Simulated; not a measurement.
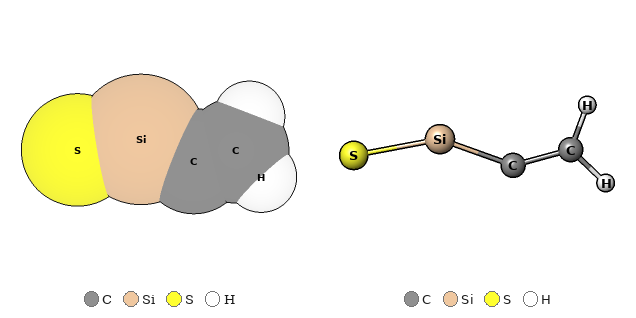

Two views of one molecule.

The computed structure is the end point of a PBE0-D4/def2-TZVP optimisation. No frequency run is at hand to confirm it as a minimum.

Describe the molecule.

It has 6 atoms: 2 carbon, 2 hydrogen, 1 sulfur and 1 silicon (C₂H₂SSi). All atoms lie on one plane. Coordination: 1 C bent; 1 Si bent; 1 C trigonal planar.

Timing: the PBE0-D4/def2-TZVP run behind this (6 atoms in its input) took 25 s (wall time) on 2 threads of Arm Neoverse V1. The host was shared with other jobs. The program was a development build.
